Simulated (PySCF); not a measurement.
```xyz
7
charge 0, multiplicity 1
C    -0.7979    1.1246   -0.1594
O     1.3760   -1.2409    1.1365
Al    0.3312   -0.3661    0.1576
S    -0.7167   -0.0998   -1.6560
H    -0.4212    2.1031   -0.4469
H    -1.8132    1.1910    0.2237
H     1.7971   -2.0656    0.9009
```

Work out the structure from the coordinates.

The molecule is CH3AlOS. This geometry has Cs symmetry. Coordination, clear cases only: 1 O bent.

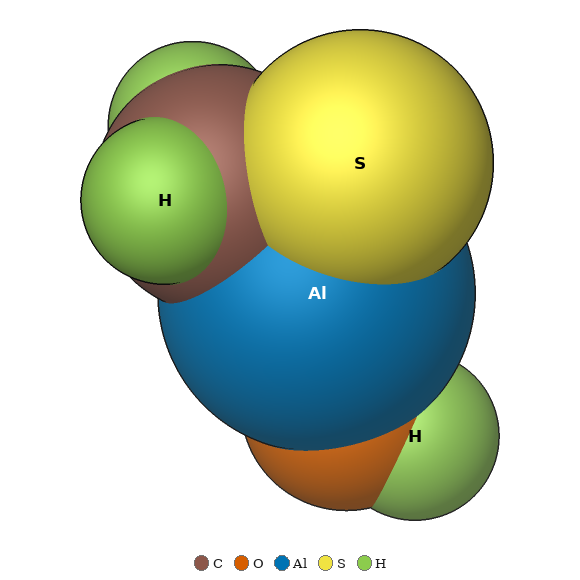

Simulated data, not a measurement (program: PySCF).

Cost: the r2SCAN-D4/def2-TZVPP run behind this (7 atoms in its input) took 22 s (wall time) on 2 threads of AMD EPYC 7B13. The host was shared, so the time is rough.
